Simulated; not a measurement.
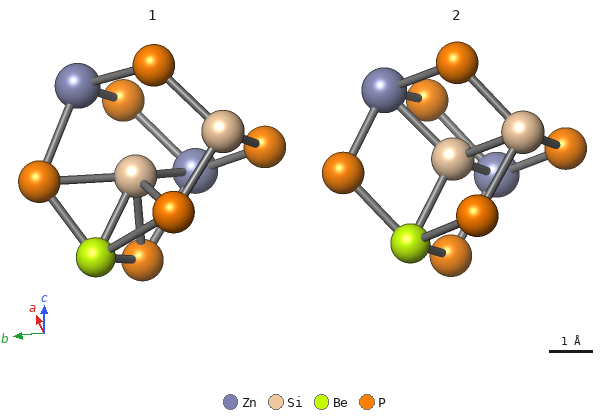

Two geometries of a defect cell of composition Zn16Si16BeP32 (cell charge +2), drawn at one scale. One is the start of a relaxation, the other its converged end. A ball-and-stick model of the atoms within 4.2 Å of the atom that moves most (axes of the cell of the calculation (origin shifted)), seen from a free direction.

Theory: DFT, PBEsol, PAW, plane waves. (plane-wave cutoff 420 eV; k-point mesh 1 × 1 × 1; mesh shifted by (0.25, 0.25, 0.25); no spin polarisation; atoms relaxed in a fixed cell; force threshold 0.03 eV/Å; at most 80 steps)

### Which one is relaxed?

Structure 1 is the relaxed one. The largest move is that of a Si atom, 0.51 Å along [−1 2 −2]. Largest moves by element: Si 0.51 Å, Be 0.41 Å, P 0.23 Å, Zn 0.15 Å. The lattice vectors keep their values. Some distances before and after: P–Si 2.701 → 3.145 Å, Si–Si 2.318 → 2.761 Å, P–Si 2.652 → 2.308 Å, P–Si 2.654 → 2.348 Å. Bond angles that change, for instance: Zn–Si–Be 108.3° → 121.2°. The energy falls by 1.839 eV per cell of the calculation in 7 geometry steps. Largest force component: 1.9 eV/Å at the start, 0.016 eV/Å at the end.

Limits of the set-up: the cell is charged, on a uniform background, and energies carry no finite-size correction.

The PBEsol relaxation behind this (65 atoms in its input) took 12 s of wall time on one NVIDIA GB300 GPU, with 8 threads of Arm Neoverse V2. Command: `dft run in.yaml --threads 8 --pin off --max-ram 118750MiB --runs-dir r --events-out ev --progress --plain --backend cuda --devices 0,`. The host was shared, and the program was a development build.
